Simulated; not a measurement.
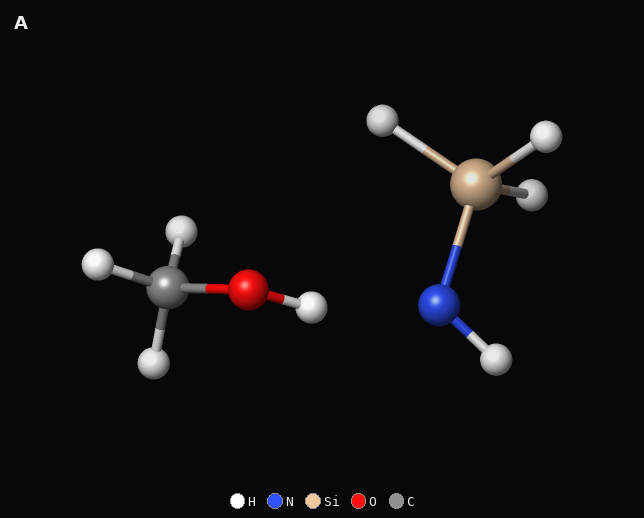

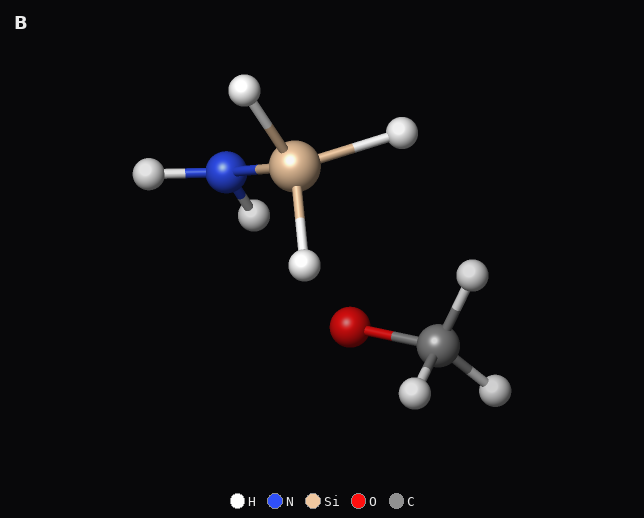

2 stationary structures of one formula. State: neutral, doublet. Geometries: PBE0-D4/def2-TZVP. Electronic energies: CCSD(T)/CBS (MP2 limit from def2-TZVPP and def2-QZVPP plus CCSD(T) − MP2), without zero-point energy. Each is one conformer, not always the lowest.

Rank them by energy, lowest first.

B is lowest (a minimum); A lies 2.6 kcal/mol above it (a minimum).

Give E(B) − E(A) in kcal/mol at these levels too: UHF/STO-3G; SPW92 (LDA)/def2-SVP; ωB97X-V/def2-TZVPP; BHLYP-D4/def2-TZVPP; r2SCAN-D4/def2-TZVPP; UHF-MP2 (frozen core)/def2-QZVPP; r2SCAN0-D4/def2-TZVPP; PBE0-D4/def2-SVP.

```
                           level  E(B) − E(A) (kcal/mol)
                      UHF/STO-3G                   −11.6
            SPW92 (LDA)/def2-SVP                    −5.1
              ωB97X-V/def2-TZVPP                    −5.2
             BHLYP-D4/def2-TZVPP                    −5.4
            r2SCAN-D4/def2-TZVPP                    −4.7
UHF-MP2 (frozen core)/def2-QZVPP                    −0.7
           r2SCAN0-D4/def2-TZVPP                    −5.0
                PBE0-D4/def2-SVP                    −5.9
```

Timing: 16 of the runs behind this (inputs of 12 atoms) needed 0.1 to 14 s of wall time each (median 1.6 s), on 8 threads of AMD EPYC 9R45. Among them: PBE0-D4/def2-SVP (2 runs), 0.5 to 0.75 s each; MP2/def2-QZVPP (2 runs), 11 to 14 s each. Each time covers all that its run computed. The hosts were shared, so the times are rough. The program was a development build.
